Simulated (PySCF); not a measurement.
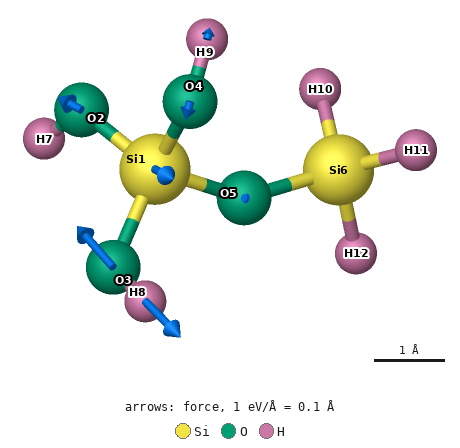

Starting geometry of Si2H6O4 with the computed forces as blue arrows. Style: ball-and-stick. Shown at a tilt.

The start comes from GFN2-xTB. Its atoms were then displaced at random by about 0.03 Å.

Method: PBE0-D3(BJ)/def2-SVP geometry optimisation, gas phase in PySCF 2.14.0, density-fitted response routines. 

Is this structure relaxed? If not, where do the atoms go?

Answer. It isn't relaxed: the largest force vector, on O3, is 9.94 eV/Å. The final displacements have little in common with the starting forces (cosine between the two patterns 0.00). Over 24 geometry steps the energy falls by 23.3 kcal/mol. The atom that moves furthest after the best rigid fit is O4 (0.66 Å). Largest moves by element: O 0.66 Å, H 0.55 Å, Si 0.11 Å. Among the contacts that change: O3–H8 0.847 → 0.962 Å, Si1–O2 1.535 → 1.644 Å, Si1–O4 1.695 → 1.646 Å, Si1–O5 1.599 → 1.643 Å. Bond angles that change, for instance: Si1–O5–Si6 150.9° → 137.1°, O3–Si1–O4 106.8° → 115.4°, O2–Si1–O3 114.2° → 106.5°. Among other motions, groups turn about Si1–O4 by about 90°, Si1–O3 by about 30°, Si1–O5 by about 30°. Cost: 8.6 min on 1 thread of Intel(R) Xeon(R) Processor @ 2.50GHz, on a shared host.
